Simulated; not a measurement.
**CuO2: magnetic order and moments**

The task, for CuO2: test the held total moment.

Method: DFT PBE, scalar-relativistic, plane waves, PAW.

### Step 1. The structure to begin with

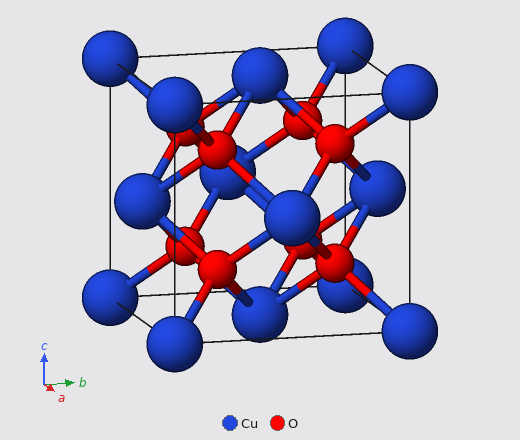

The starting structure, seen slightly off an axis (copper blue, oxygen red). Atoms on the faces are drawn again on the opposite ones. The cell drawn here is the conventional one.

Structure file:

```
CELL_PARAMETERS angstrom
0.00000 2.42407 2.42407
2.42407 0.00000 2.42407
2.42407 2.42407 0.00000
ATOMIC_POSITIONS crystal
Cu 0.00000 0.00000 0.00000
O 0.25000 0.25000 0.25000
O 0.75000 0.75000 0.75000
```

It is the result of an earlier relaxation at this level (volume 9.50 Å³/atom; gap on the mesh: none (metal), site moments up to 0.7 μB).

The structure is invented: a known structure type filled with these elements, not a reported compound.

### Step 2. Held total moment: 0 μB

input.yaml

```yaml
crystal:
  lattice:
    - [0.0, 2.4240690854, 2.4240690854]
    - [2.4240690854, 0.0, 2.4240690854]
    - [2.4240690854, 2.4240690854, 0.0]
  atoms:
    - { symbol: Cu, position: [0.0, 0.0, 0.0] }
    - { symbol: O, position: [0.25, 0.25, 0.25] }
    - { symbol: O, position: [0.75, 0.75, 0.75] }
basis:
  ecutwfc: 420
kpoints:
  mp_grid: { grid: [14, 14, 14] }
hamiltonian:
  xc: pbe
scf:
  occupations: { method: gaussian, width: 0.1 }
  lower_state_search: "off"
output:
  forces: true
  stress: true
  eigenvalues: true
magnetization:
  spin_polarized: true
  initial_magnetization: 0.0
  spin_locking: { lock_magnetization: hard }
```

Launch:

```console
> dft run input.yaml --threads 1 --pin off --max-ram 2560MiB --backend cpu --events-out ev --progress --plain --runs-dir out
```

Output, shortened:

```text
Warning: output.stress: scf.convergence.dr2_threshold = 1e-7 eV (the SCF's general default) is looser than the 3e-10 eV advised for a printed stress (1e-10 eV for each atom of the cell: 3). What an SCF threshold leaves in a stress goes as its square root, and in the free energy as the [...]
Warning: RAYON_NUM_THREADS=1 ignored (pool sized by the plan → 1); use --threads N
[...]
Pseudopotentials: kind: paw
Pseudopotential: Cu, paw, valence charge 19, recommended cutoff 420 eV (normal), Cu.paw
Pseudopotential: O, paw, valence charge 6, recommended cutoff 420 eV (normal), O.paw
Functional definition: PBE
[...]
Crystal: 3 atoms, lattice volume = 28.488 Å³
Basis set: ecut = 420 eV, 537 PW (Γ), exchange–correlation on 48×48×48 points (8 copies of the dense FFT grid, shifted against one another)
Bands: 20, of which v1, the nominal top of the filled ones, is band 16 counted from 1 (15 counted from 0)
Symmetry: 48 space group operations
Space group: Fm-3m (ITA 225), of the structure as read, at distance tolerance 3.1e-5 Å
k-points: 104 of 2744
[...]
SCF iter   1: F=—  HF=-7754.341836 eV  |F-HF|=—  |Δ(HF+E_count)|=         —  Δρ=5.84e-2 (↑5.84e-2 ↓5.84e-2)  dr2=3.06e0  dr2_m=0.00e0  M=0.000 μB ∫|m|=0.000 μB  β_m=0.30  ethr=3.10e-3  ⟨swp⟩=4.3  Hψ=7896  notcnv=0
[...]
spin=Collinear: Kerker preconditioning applied to the charge; magnetization (m = ρ↑ − ρ↓) channel mixes plain (no charge-response kernel on spin).
[...]
SCF iter  11: F=-7754.332292 eV  HF=-7754.332292 eV  |F-HF|=6.03e-10  |Δ(HF+E_count)|=   1.23e-7  Δρ=1.12e-6 (↑1.12e-6 ↓1.12e-6)  dr2=8.24e-10  dr2_m=0.00e0  M=0.000 μB ∫|m|=0.000 μB  ethr=3.23e-10  ⟨swp⟩=3.1  Hψ=7138  notcnv=0
[...]
SCF converged after 11 iterations
Stability checked in part: among states of this total moment the steps that led to this state did not find it unstable. No probe was made; neither looks for a lower state of another moment (fixed_total_moment; see scf.lower_state_search)
Magnetization: 0.0000 μB (15.5000 up, 15.5000 down)
Absolute magnetization: 0.0000 μB (∫|ρ↑−ρ↓|)
Spin contamination: 0.0000 ħ² per cell (⟨S²⟩ above its minimum at these occupations)
Per-site moments (μB) at R_I (Å): [(0.0, 0.8659634810000254), (0.0, 0.8659634810000254), (0.0, 0.8659634810000254)]
Free energy (F): -7754.332292 eV
[...]
E sigma→0 (E₀):  -7754.305830 eV
Entropy (-TS):   -0.052924 eV (-17.641 meV/atom)
Fermi energy:    9.584876 (↑ 9.584876, ↓ 9.584876) eV
[...]
--- Forces (eV/Å), atoms counted from 1 ---
  atom   1  Cu    -0.00000000    -0.00000000    -0.00000000
  atom   2  O     -0.00000000    -0.00000000     0.00000000
  atom   3  O     -0.00000000     0.00000000     0.00000000
[...]
--- Stress (GPa, compression-positive) ---
       -1.619411      -0.000000      -0.000000
        0.000000      -1.619411      -0.000000
        0.000000       0.000000      -1.619411
  P = ⅓ Tr σ = -1.6194 GPa (-16.194 kbar)
--- Band table (eV; the first three rows and the last of 208) ---
  k-point 0 ↑: bands = ["-103.5388", "-60.8761", "-60.8761", "-60.8761", "-10.0964", "-6.2305", "3.8881", "3.8881", "3.8881", "6.7405", "6.7405", "8.5623", "8.5623", "8.5623", "9.5107", "9.5107", "9.5107", "15.2034", "21.4024", "21.4024"]
[...]
```

Wall time 9.4 s (1 thread of Intel Xeon at 2.50GHz (Skylake/Cascade Lake), shared host); peak memory 0.37 GiB.

Read-out: -2584.7686 eV/atom at zero smearing, pressure -1.62 GPa and no gap on the mesh. The log warns that no starting moments were given.

### Step 3. Held total moment: 0.25 μB

input.yaml, as its differences from that of step 2:

```diff
@@ -24,3 +24,3 @@
   spin_polarized: true
-  initial_magnetization: 0.0
+  initial_magnetization: 0.25
   spin_locking: { lock_magnetization: hard }
```

Launch:

```console
> dft run input.yaml --threads 1 --pin off --max-ram 2560MiB --backend cpu --events-out ev --progress --plain --runs-dir out
```

Output, shortened:

```text
Warning: output.stress: scf.convergence.dr2_threshold = 1e-7 eV (the SCF's general default) is looser than the 3e-10 eV advised for a printed stress (1e-10 eV for each atom of the cell: 3). What an SCF threshold leaves in a stress goes as its square root, and in the free energy as the [...]
Warning: RAYON_NUM_THREADS=1 ignored (pool sized by the plan → 1); use --threads N
[...]
[... 4 set-up lines as earlier in the session ...]
[...]
Crystal: 3 atoms, lattice volume = 28.488 Å³
Basis set: ecut = 420 eV, 537 PW (Γ), exchange–correlation on 48×48×48 points (8 copies of the dense FFT grid, shifted against one another)
Bands: 20, of which v1, the nominal top of the filled ones, is band 16 counted from 1 (15 counted from 0)
[... 2 set-up lines as earlier in the session ...]
[...]
Absolute magnetization: 0.2622 μB (∫|ρ↑−ρ↓|, with the PAW one-centre terms)
Spin contamination: 0.0002 ħ² per cell (⟨S²⟩ above its minimum at these occupations)
Per-site moments (μB) at R_I (Å): [(0.0848184647501, 0.8659634810000254), (0.08177906032261628, 0.8659634810000254), (0.08177906032261638, 0.8659634810000254)]
Free energy (F): -7754.338603 eV
[...]
E sigma→0 (E₀):  -7754.312713 eV
Entropy (-TS):   -0.051778 eV (-17.259 meV/atom)
Fermi energy:    9.585331 (↑ 9.534932, ↓ 9.635731) eV
[...]
--- Forces (eV/Å), atoms counted from 1 ---
  atom   1  Cu    -0.00000000    -0.00000000    -0.00000000
  atom   2  O      0.00000000     0.00000000     0.00000000
  atom   3  O      0.00000000     0.00000000    -0.00000000
[...]
--- Stress (GPa, compression-positive) ---
       -1.610746       0.000000      -0.000000
        0.000000      -1.610746       0.000000
        0.000000      -0.000000      -1.610746
  P = ⅓ Tr σ = -1.6107 GPa (-16.107 kbar)
--- Band table (eV; the first three rows and the last of 208) ---
  k-point 0 ↑: bands = ["-103.5950", "-60.9306", "-60.9306", "-60.9306", "-10.1559", "-6.3081", "3.8340", "3.8340", "3.8340", "6.7136", "6.7136", "8.4898", "8.4898", "8.4898", "9.4386", "9.4386", "9.4386", "15.1809", "21.4007", "21.4007"]
[...]
```

It took 18 s on 1 thread of Intel Xeon at 2.50GHz (Skylake/Cascade Lake), shared host; peak memory 0.39 GiB.

This run gives -2584.7709 eV/atom at zero smearing, pressure -1.61 GPa and no gap on the mesh. Site moments in spheres: Cu +0.08, O +0.08 (×2) μB; cell moment 0.25 μB.

### Step 4. Held total moment set to 0.5 μB

input.yaml, as its differences from that of step 3:

```diff
@@ -24,3 +24,3 @@
   spin_polarized: true
-  initial_magnetization: 0.25
+  initial_magnetization: 0.5
   spin_locking: { lock_magnetization: hard }
```

Launch:

```console
> dft run input.yaml --threads 1 --pin off --max-ram 2560MiB --backend cpu --events-out ev --progress --plain --runs-dir out
```

Output, shortened:

```text
[...]
SCF converged after 13 iterations
Stability checked in part: among states of this total moment the steps that led to this state did not find it unstable. No probe was made; neither looks for a lower state of another moment (fixed_total_moment; see scf.lower_state_search)
Magnetization: 0.5000 μB (15.7500 up, 15.2500 down)
Absolute magnetization: 0.5245 μB (∫|ρ↑−ρ↓|, with the PAW one-centre terms)
Spin contamination: 0.0008 ħ² per cell (⟨S²⟩ above its minimum at these occupations)
Per-site moments (μB) at R_I (Å): [(0.16899067370529852, 0.8659634810000254), (0.16387585884828235, 0.8659634810000254), (0.16387585884828235, 0.8659634810000254)]
Free energy (F): -7754.357404 eV
[...]
E sigma→0 (E₀):  -7754.333240 eV
Entropy (-TS):   -0.048328 eV (-16.109 meV/atom)
Fermi energy:    9.586603 (↑ 9.486869, ↓ 9.686338) eV
[...]
--- Forces (eV/Å), atoms counted from 1 ---
  atom   1  Cu    -0.00000000     0.00000000     0.00000000
  atom   2  O      0.00000000     0.00000000    -0.00000000
  atom   3  O      0.00000000     0.00000000     0.00000000
[...]
--- Stress (GPa, compression-positive) ---
       -1.582494      -0.000000      -0.000000
        0.000000      -1.582494      -0.000000
        0.000000       0.000000      -1.582494
  P = ⅓ Tr σ = -1.5825 GPa (-15.825 kbar)
--- Band table (eV; the first three rows and the last of 208) ---
  k-point 0 ↑: bands = ["-103.6489", "-60.9828", "-60.9828", "-60.9828", "-10.2154", "-6.3856", "3.7806", "3.7806", "3.7806", "6.6883", "6.6883", "8.4173", "8.4173", "8.4173", "9.3679", "9.3679", "9.3679", "15.1586", "21.3990", "21.3990"]
[...]
```

Run time: 17 s. Hardware: 1 thread of Intel Xeon at 2.50GHz (Skylake/Cascade Lake), shared host; peak memory 0.39 GiB.

Result: -2584.7777 eV/atom at zero smearing, pressure -1.58 GPa and no gap on the mesh. Site moments in spheres: Cu +0.17, O +0.16 (×2) μB; cell moment 0.50 μB.

### Step 5. Held total moment: 0.75 μB

input.yaml, as its differences from that of step 4:

```diff
@@ -24,3 +24,3 @@
   spin_polarized: true
-  initial_magnetization: 0.5
+  initial_magnetization: 0.75
   spin_locking: { lock_magnetization: hard }
```

Launch:

```console
> dft run input.yaml --threads 1 --pin off --max-ram 2560MiB --backend cpu --events-out ev --progress --plain --runs-dir out
```

Output, shortened:

```text
Warning: output.stress: scf.convergence.dr2_threshold = 1e-7 eV (the SCF's general default) is looser than the 3e-10 eV advised for a printed stress (1e-10 eV for each atom of the cell: 3). What an SCF threshold leaves in a stress goes as its square root, and in the free energy as the [...]
Warning: RAYON_NUM_THREADS=1 ignored (pool sized by the plan → 1); use --threads N
[...]
[... 4 set-up lines as earlier in the session ...]
[...]
Crystal: 3 atoms, lattice volume = 28.488 Å³
Basis set: ecut = 420 eV, 537 PW (Γ), exchange–correlation on 48×48×48 points (8 copies of the dense FFT grid, shifted against one another)
Bands: 20, of which v1, the nominal top of the filled ones, is band 16 counted from 1 (15 counted from 0)
[... 2 set-up lines as earlier in the session ...]
[...]
Absolute magnetization: 0.7867 μB (∫|ρ↑−ρ↓|, with the PAW one-centre terms)
Spin contamination: 0.0014 ħ² per cell (⟨S²⟩ above its minimum at these occupations)
Per-site moments (μB) at R_I (Å): [(0.25181237072293655, 0.8659634810000254), (0.24663584267619326, 0.8659634810000254), (0.2466358426761931, 0.8659634810000254)]
Free energy (F): -7754.388265 eV
[...]
E sigma→0 (E₀):  -7754.366996 eV
Entropy (-TS):   -0.042538 eV (-14.179 meV/atom)
Fermi energy:    9.588406 (↑ 9.441822, ↓ 9.734990) eV
[...]
--- Forces (eV/Å), atoms counted from 1 ---
  atom   1  Cu    -0.00000000     0.00000000     0.00000000
  atom   2  O      0.00000000    -0.00000000     0.00000000
  atom   3  O      0.00000000    -0.00000000     0.00000000
[...]
--- Stress (GPa, compression-positive) ---
       -1.528755      -0.000000       0.000000
        0.000000      -1.528755       0.000000
        0.000000       0.000000      -1.528755
  P = ⅓ Tr σ = -1.5288 GPa (-15.288 kbar)
--- Band table (eV; the first three rows and the last of 208) ---
  k-point 0 ↑: bands = ["-103.6997", "-61.0320", "-61.0320", "-61.0320", "-10.2752", "-6.4634", "3.7280", "3.7280", "3.7280", "6.6653", "6.6653", "8.3443", "8.3443", "8.3443", "9.2990", "9.2990", "9.2990", "15.1365", "21.3974", "21.3974"]
[...]
```

Wall time 21 s (1 thread of Intel Xeon at 2.50GHz (Skylake/Cascade Lake), shared host); peak memory 0.39 GiB.

This run gives -2584.7890 eV/atom at zero smearing, pressure -1.53 GPa and no gap on the mesh. Site moments in spheres: Cu +0.25, O +0.25 (×2) μB; cell moment 0.75 μB.

### Step 6. Held total moment set to 1 μB

input.yaml, as its differences from that of step 5:

```diff
@@ -24,3 +24,3 @@
   spin_polarized: true
-  initial_magnetization: 0.75
+  initial_magnetization: 1.0
   spin_locking: { lock_magnetization: hard }
```

Launch:

```console
> dft run input.yaml --threads 1 --pin off --max-ram 2560MiB --backend cpu --events-out ev --progress --plain --runs-dir out
```

Output:

```text
Warning: output.stress: scf.convergence.dr2_threshold = 1e-7 eV (the SCF's general default) is looser than the 3e-10 eV advised for a printed stress (1e-10 eV for each atom of the cell: 3). What an SCF threshold leaves in a stress goes as its square root, and in the free energy as the threshold itself, and one threshold admits the most on a small cell: of the crystals measured, under no hybrid functional and no lock of the moments, on runs that ended without the residual-converged pass, on stresses that held no estimate of that error, the worst erred by over 100 MPa in a component at 1e-7 eV an atom and by under 5 at 1e-10. Set scf.convergence.dr2_threshold to 3e-10 eV or tighter. The threshold is an SCF's pass mark: one that does not reach it within its budget of iterations ends unconverged, or closes short of it on a stop that the run arms, and scf.convergence.dr2_threshold's page says what that costs each kind of run
Warning: RAYON_NUM_THREADS=1 ignored (pool sized by the plan → 1); use --threads N
Engine: dft, x86_64-unknown-linux-gnu
[... 4 set-up lines as earlier in the session ...]
  parameter kappa = 0.804
  parameter beta = 0.06672455060314922
  exchange = pbe_x(kappa = kappa, mu = beta*pi^2/3)
  correlation = pbe_c(beta = beta)
Crystal: 3 atoms, lattice volume = 28.488 Å³
Basis set: ecut = 420 eV, 537 PW (Γ), exchange–correlation on 48×48×48 points (8 copies of the dense FFT grid, shifted against one another)
Bands: 20, of which v1, the nominal top of the filled ones, is band 16 counted from 1 (15 counted from 0)
[... 2 set-up lines as earlier in the session ...]
Magnetic group: BNS 225.116 (UNI 1618), of the structure as read, at distance tolerance 3.1e-5 Å
k-points: 104 of 2744
Non-local potential: Cu, projectors of the file, l = 0: 3, l = 1: 2, l = 2: 3, l = 3: 1
Non-local potential: O, projectors of the file, l = 0: 2, l = 1: 2, l = 2: 1
PAW form: soft (Blöchl's): semilocal exchange-correlation on the pseudo side does not see the compensation charge
PAW one-centre angular grid: Cu, 590 points (default); XC on 64 Gauss nodes
PAW one-centre angular grid: O, 110 points (default); XC on 64 Gauss nodes
Initial density: superposition of atomic densities (chi_scale 0.1, normalization cell, long waves kept (reshape's long-wave potential 0.00 eV rms))
Starting moments: Σ|m| = 1 μB on 3 of 3 sites
Initial wavefunctions: pseudopotential atomic-orbital guess
Functional: x = pbe(κ = 0.804, μ = 0.2195149727645171), c = pbe(β = 0.06672455060314922)
SCF iter   1: F=—  HF=-7754.382165 eV  |F-HF|=—  |Δ(HF+E_count)|=         —  Δρ=6.44e-2 (↑4.29e-2 ↓6.44e-2)  dr2=2.52e0  dr2_m=4.20e-2  M=1.000 μB ∫|m|=1.013 μB  β_m=0.30  ethr=3.10e-3  ⟨swp⟩=4.2  Hψ=15793  notcnv=0
preconditioner: auto → Kerker (q_TF=auto, 2.767 Å⁻¹)  [metal: Δε(μ)=0.007 eV  Ē_g=14.408 eV  σ=0.100 eV  W_gap=0.04  n_scr=14 (ndim 8)  ℏωp=33.4 eV  f_vac=0.038  D(μ)=4.73/eV (n_scr^D=64)]
spin=Collinear: Kerker preconditioning applied to the charge; magnetization (m = ρ↑ − ρ↓) channel mixes plain (no charge-response kernel on spin).
SCF iter   2: F=—  HF=-7754.349657 eV  |F-HF|=—  |Δ(HF+E_count)|=   3.25e-2  Δρ=7.26e-2 (↑4.83e-2 ↓7.26e-2)  dr2=2.47e0  dr2_m=4.81e-2  M=1.000 μB ∫|m|=1.020 μB  β_m=0.20  ethr=3.10e-3  ⟨swp⟩=2.1  Hψ=8117  notcnv=0  defer=25
SCF iter   3: F=—  HF=-7754.206493 eV  |F-HF|=—  |Δ(HF+E_count)|=   1.43e-1  Δρ=2.20e-2 (↑1.45e-2 ↓2.20e-2)  dr2=8.84e-2  dr2_m=1.18e-2  M=1.000 μB ∫|m|=1.021 μB  β_m=0.24  ethr=3.10e-3  ⟨swp⟩=2.0  Hψ=6486  notcnv=0  defer=5
SCF iter   4: F=—  HF=-7754.373957 eV  |F-HF|=—  |Δ(HF+E_count)|=   1.67e-1  Δρ=3.05e-2 (↑1.80e-2 ↓3.05e-2)  dr2=3.88e-1  dr2_m=1.29e-2  M=1.000 μB ∫|m|=1.033 μB  β_m=0.31  ethr=2.85e-4  ⟨swp⟩=2.0  Hψ=6750  notcnv=0  defer=5
SCF iter   5: F=—  HF=-7754.448117 eV  |F-HF|=—  |Δ(HF+E_count)|=   7.42e-2  Δρ=2.41e-2 (↑1.48e-2 ↓2.41e-2)  dr2=3.26e-1  dr2_m=6.14e-3  M=1.000 μB ∫|m|=1.039 μB  β_m=0.49  ethr=2.85e-4  ⟨swp⟩=2.0  Hψ=8037  notcnv=0  defer=6
SCF iter   6: F=—  HF=-7754.430509 eV  |F-HF|=—  |Δ(HF+E_count)|=   1.76e-2  Δρ=7.81e-3 (↑5.13e-3 ↓7.81e-3)  dr2=3.39e-2  dr2_m=5.90e-4  M=1.000 μB ∫|m|=1.045 μB  β_m=0.75  ethr=2.85e-4  ⟨swp⟩=2.0  Hψ=5090  notcnv=0  defer=6
SCF iter   7: F=—  HF=-7754.429954 eV  |F-HF|=—  |Δ(HF+E_count)|=   5.56e-4  Δρ=2.08e-3 (↑1.72e-3 ↓2.08e-3)  dr2=2.95e-3  dr2_m=1.83e-5  M=1.000 μB ∫|m|=1.049 μB  β_m=0.87  ethr=1.09e-4  ⟨swp⟩=1.0  Hψ=4458  notcnv=0  defer=6
SCF iter   8: F=—  HF=-7754.430228 eV  |F-HF|=—  |Δ(HF+E_count)|=   2.74e-4  Δρ=1.98e-4 (↑1.98e-4 ↓1.45e-4)  dr2=3.18e-5  dr2_m=2.54e-6  M=1.000 μB ∫|m|=1.050 μB  β_m=0.94  ethr=9.51e-6  ⟨swp⟩=1.0  Hψ=4347  notcnv=0  defer=6
SCF iter   9: F=—  HF=-7754.430278 eV  |F-HF|=—  |Δ(HF+E_count)|=   5.01e-5  Δρ=1.41e-4 (↑3.76e-5 ↓1.41e-4)  dr2=5.04e-6  dr2_m=1.16e-6  M=1.000 μB ∫|m|=1.049 μB  β_m=0.97  ethr=1.02e-7  ⟨swp⟩=2.1  Hψ=6387  notcnv=0  defer=6
SCF iter  10: F=—  HF=-7754.430282 eV  |F-HF|=—  |Δ(HF+E_count)|=   4.48e-6  Δρ=2.55e-5 (↑2.55e-5 ↓1.36e-5)  dr2=3.82e-7  dr2_m=1.18e-8  M=1.000 μB ∫|m|=1.049 μB  β_m=0.98  ethr=1.63e-8  ⟨swp⟩=2.0  Hψ=6304  notcnv=0  defer=6
SCF iter  11: F=—  HF=-7754.430282 eV  |F-HF|=—  |Δ(HF+E_count)|=   8.31e-9  Δρ=1.72e-5 (↑5.14e-6 ↓1.72e-5)  dr2=1.01e-7  dr2_m=9.93e-9  M=1.000 μB ∫|m|=1.049 μB  β_m=0.99  ethr=3.23e-10  ⟨swp⟩=4.6  Hψ=14828  notcnv=0
iter 12 did not close the SCF: its close was put off for a magnetic moment that had not settled (scf_convergence_deferred on its scf_iter line)
SCF iter  12: F=-7754.430282 eV  HF=-7754.430282 eV  |F-HF|=3.83e-8  |Δ(HF+E_count)|=  9.93e-10  Δρ=9.09e-6 (↑3.53e-6 ↓9.09e-6)  dr2=3.29e-8  dr2_m=2.14e-9  M=1.000 μB ∫|m|=1.049 μB  β_m=0.79  ethr=3.23e-10  ⟨swp⟩=3.0  Hψ=10271  notcnv=0
SCF iter  13: F=-7754.430282 eV  HF=-7754.430282 eV  |F-HF|=1.70e-9  |Δ(HF+E_count)|=   1.65e-9  Δρ=2.15e-6 (↑1.23e-6 ↓2.15e-6)  dr2=2.48e-9  dr2_m=6.03e-11  M=1.000 μB ∫|m|=1.049 μB  ethr=1.06e-10  ⟨swp⟩=2.0  Hψ=11373  notcnv=0
SCF 1 converged in 13 iterations: F = -7754.430282 eV  dr2 = 2.48e-9
SCF converged after 13 iterations
Stability checked in part: among states of this total moment the steps that led to this state did not find it unstable. No probe was made; neither looks for a lower state of another moment (fixed_total_moment; see scf.lower_state_search)
Magnetization: 1.0000 μB (16.0000 up, 15.0000 down)
Absolute magnetization: 1.0489 μB (∫|ρ↑−ρ↓|, with the PAW one-centre terms)
Spin contamination: 0.0020 ħ² per cell (⟨S²⟩ above its minimum at these occupations)
Per-site moments (μB) at R_I (Å): [(0.3324174540874931, 0.8659634810000254), (0.33047909078352344, 0.8659634810000254), (0.33047909078352367, 0.8659634810000254)]
Free energy (F): -7754.430282 eV
Harris-Foulkes:  -7754.430282 eV  (|F-HF|=1.70e-9)
Internal energy: -7754.395908 eV  (E = F + TS)
E sigma→0 (E₀):  -7754.413095 eV
Entropy (-TS):   -0.034374 eV (-11.458 meV/atom)
Fermi energy:    9.589699 (↑ 9.401347, ↓ 9.778051) eV
--- Per-component energies (eV) ---
  E_band       = -483.243509
  E_kinetic    = 637.384021
  E_local      = -5325.928021  (includes V_loc(G=0)·N_el)
  E_nonlocal   = 478.957572
  E_hartree    = 2264.722085
  E_xc         = -233.928305
  E_vxc        = -299.632885  (∫ρ·V_xc dr)
  E_paw        = -1967.796152  (= ΣΔE_a)
  E_vpaw       = -503.476711  (= ΣTr[D̂ρ^β])
  E_aug_tail   = 0.004479  (compensation charges beyond the density's cutoff)
  E_ewald      = -3607.811588
  E_smearing   = -0.034374  (= −TS)
  E_closure    = 0.000000  (closes the sum)
  Σ components = -7754.430282   (vs F -7754.430282, Δ=0.00e0)
--- Forces (eV/Å), atoms counted from 1 ---
  atom   1  Cu    -0.00000000    -0.00000000     0.00000000
  atom   2  O      0.00000000    -0.00000000     0.00000000
  atom   3  O     -0.00000000    -0.00000000    -0.00000000
  max |Σ_I F_I| component: 2.08e-17 eV/Å
--- Stress (GPa, compression-positive) ---
       -1.441314       0.000000       0.000000
        0.000000      -1.441314       0.000000
        0.000000       0.000000      -1.441314
  P = ⅓ Tr σ = -1.4413 GPa (-14.413 kbar)
--- Band table (eV; the first three rows and the last of 208) ---
  k-point 0 ↑: bands = ["-103.7454", "-61.0762", "-61.0762", "-61.0762", "-10.3358", "-6.5421", "3.6767", "3.6767", "3.6767", "6.6459", "6.6459", "8.2706", "8.2706", "8.2706", "9.2328", "9.2328", "9.2328", "15.1145", "21.3961", "21.3961"]
  k-point 1 ↑: bands = ["-103.7454", "-61.0764", "-61.0763", "-61.0763", "-10.2880", "-6.5975", "3.7080", "3.7080", "3.7639", "6.6124", "6.6124", "8.0326", "8.2298", "8.2298", "9.2093", "9.2328", "9.2328", "15.3269", "21.2472", "21.5263"]
  k-point 2 ↑: bands = ["-103.7454", "-61.0767", "-61.0763", "-61.0763", "-10.1473", "-6.7566", "3.7982", "3.7982", "4.0139", "6.5257", "6.5257", "7.4834", "8.0990", "8.0990", "9.0523", "9.2401", "9.2401", "15.8984", "20.9285", "21.9045"]
  k-point 103 ↓: bands = ["-103.2971", "-60.6441", "-60.6438", "-60.6432", "-7.8533", "-7.6203", "3.2664", "3.7910", "5.7328", "6.0246", "6.3165", "7.0960", "7.5053", "8.2302", "8.8832", "9.7385", "10.7054", "19.2890", "21.6163", "23.3528"]
```

Run time: 18 s. Hardware: 1 thread of Intel Xeon at 2.50GHz (Skylake/Cascade Lake), shared host; peak memory 0.39 GiB.

Result: -2584.8044 eV/atom at zero smearing, pressure -1.44 GPa and no gap on the mesh. Site moments in spheres: Cu +0.33, O +0.33 (×2) μB; cell moment 1.00 μB.

(Continued in part 2 of 2.)
